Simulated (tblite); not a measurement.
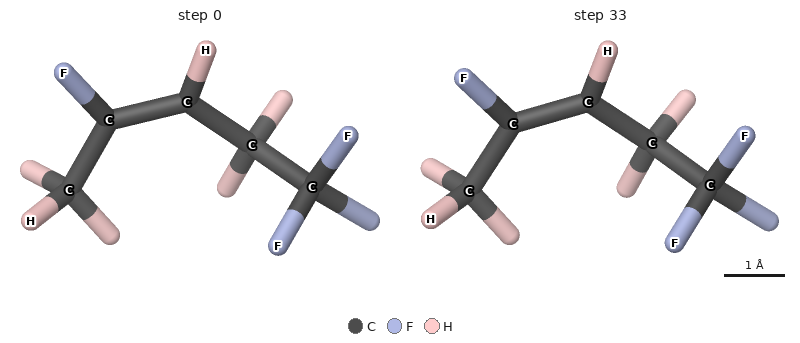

The structure of C$_{5}$H$_{6}$F$_{4}$ before (left) and after (right) a relaxation, at one scale.

A stick model, seen at a tilt.

Method: tblite, GFN2-xTB geometry optimisation, gas phase. 

Describe what moved and what it gained.

Answer. An F atom moves most after the best rigid fit: 0.096 Å. By element the largest moves are F 0.096 Å, C 0.079 Å, H 0.058 Å. Among the contacts that change: C–F 1.360 → 1.339 Å, C–C 1.518 → 1.497 Å, C–C 1.344 → 1.325 Å, C–F 1.340 → 1.354 Å. Among the angles between lasting bonds that change: C–C–F 117.3° → 112.1°, C–C–C 126.8° → 130.8°, C–C–H 106.7° → 110.4°. Over 33 geometry steps the energy falls by 2.55 kcal/mol. The run took 0.31 s on 1 thread of Arm Neoverse N1, on a shared host.
